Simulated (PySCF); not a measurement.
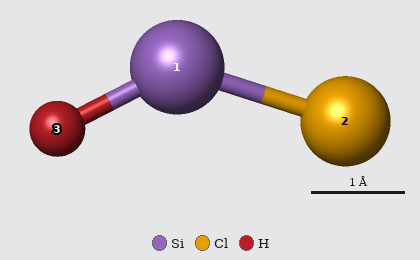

The starting structure (ball-and-stick view, seen at a tilt; atoms are numbered from 1 in the order of the input). Bond lengths as drawn: Cl–Si 1.93 Å and H–Si 1.46 Å.

## Run report: SiHCl (charge +1), geometry relaxation

- system: SiHCl, charge +1, multiplicity 2, SMILES [SiH]=[Cl+]
- method: PBE0-D3(BJ)/ma-def2-SVP geometry optimisation, gas phase (PySCF 2.14.0)

**What the program printed**
```
step   0  E = -749.42931211  max force = 0.035776
step   1  E = -749.43659031  max force = 0.009756
step   2  E = -749.43742458  max force = 0.001561
step   3  E = -749.43743582  max force = 0.000105
optimisation converged
```

**Trajectory as extended XYZ (Å, eV, eV/Å), 4 frames, from step=0 to step=3**
```
3
Properties=species:S:1:pos:R:3:forces:R:3 step=0 energy=-20393.01031
Si   -0.1917    0.3978   -0.0148   -0.6846   1.8397   0.0023
Cl    1.6861   -0.0467   -0.0345    1.0403  -0.8031  -0.0095
H    -1.4452   -0.3601    0.0012   -0.3557  -1.0366   0.0072
3
Properties=species:S:1:pos:R:3:forces:R:3 step=1 energy=-20393.20836
Si   -0.2167    0.5171   -0.0148   -0.0836   0.5017  -0.0022
Cl    1.6531   -0.1007   -0.0341    0.0407  -0.2168   0.0027
H    -1.3872   -0.4255    0.0008    0.0429  -0.2849  -0.0004
3
Properties=species:S:1:pos:R:3:forces:R:3 step=2 energy=-20393.23106
Si   -0.2311    0.5771   -0.0163   -0.0544   0.0197  -0.0008
Cl    1.6098   -0.1307   -0.0286    0.0803  -0.0117   0.0013
H    -1.3302   -0.4606   -0.0043   -0.0258  -0.0079  -0.0005
3
Properties=species:S:1:pos:R:3:forces:R:3 step=3 energy=-20393.23136
Si   -0.2331    0.5739   -0.0167   -0.0049   0.0029  -0.0008
Cl    1.6152   -0.1226   -0.0260    0.0050   0.0026   0.0014
H    -1.3334   -0.4644   -0.0063   -0.0001  -0.0054  -0.0006
```

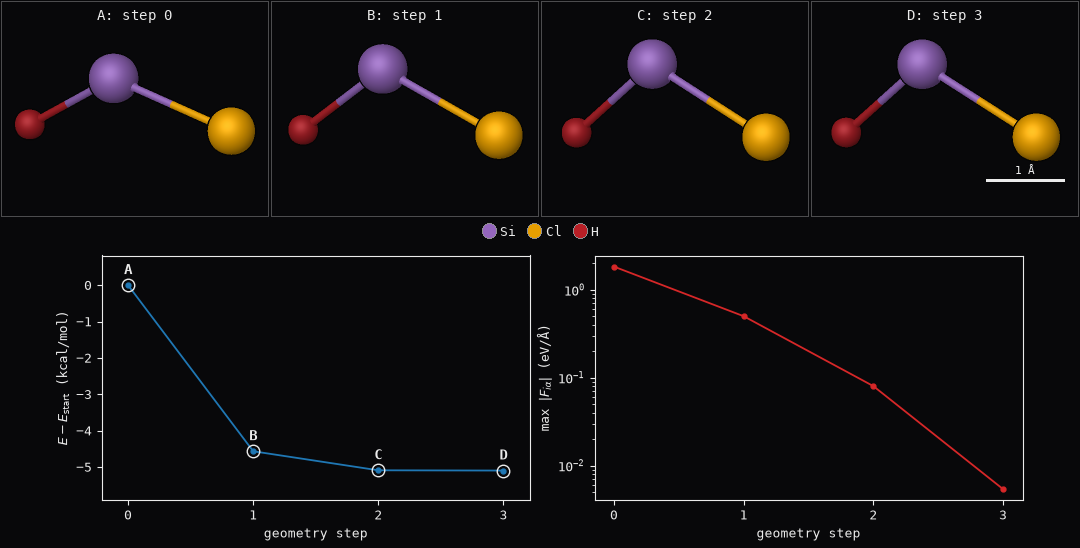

Frames of the relaxation (ball-and-stick view, seen at a tilt) above the curves, on which the letters mark them (steps are counted from 0).

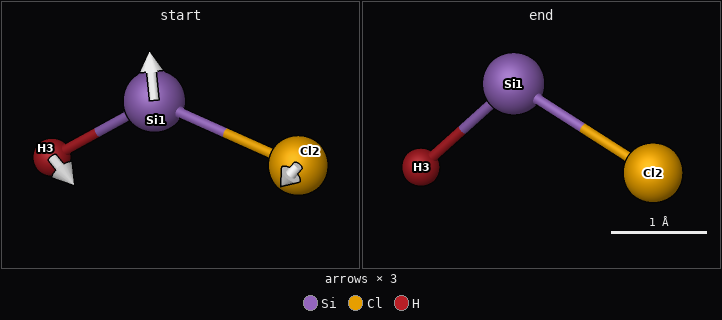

Before (left) and after (right) the relaxation, at one scale (ball-and-stick view, seen at a tilt). The white arrows give the displacements, magnified 3 times. The largest move after the best rigid fit is that of Si1, 0.18 Å. By element the largest moves are Si 0.18 Å, H 0.14 Å, Cl 0.11 Å. Among the contacts that change: Si1–H3 1.465 → 1.513 Å, Si1–Cl2 1.930 → 1.975 Å. Among the angles that change: Cl2–Si1–H3 135.5° → 116.0°. The energy falls by 5.10 kcal/mol in 3 geometry steps. The largest force component goes from 1.8 to 0.0054 eV/Å. (Atoms are counted from 1 in the order of the input.)

The run was set up as follows.

**The input**
```
{"job": {"xc": "PBE0", "basis": "ma-def2-SVP", "d3": "d3bj", "grid": 1, "kind": "geom"}, "charge": 1, "multiplicity": 2}
Si    -0.191726     0.397781    -0.014794
Cl     1.686131    -0.046720    -0.034515
H     -1.445192    -0.360135     0.001194
```

The first line tells a small driver script what to run in PySCF; the rest is the geometry in Å.

Launched with:
```bash
OMP_NUM_THREADS=1 python <driver script> task.json out
```

**Results in brief**

- outcome: converged
- total energy: −749.437436 hartree
- ⟨S²⟩: 0.755
- point group: Cs
- hardware: 1 CPU thread, shared host
- wall time: 2.8 s
- peak memory: 0.34 GiB

Hardware used: one thread of Intel Xeon at 2.8 GHz. The machine was shared with other jobs.
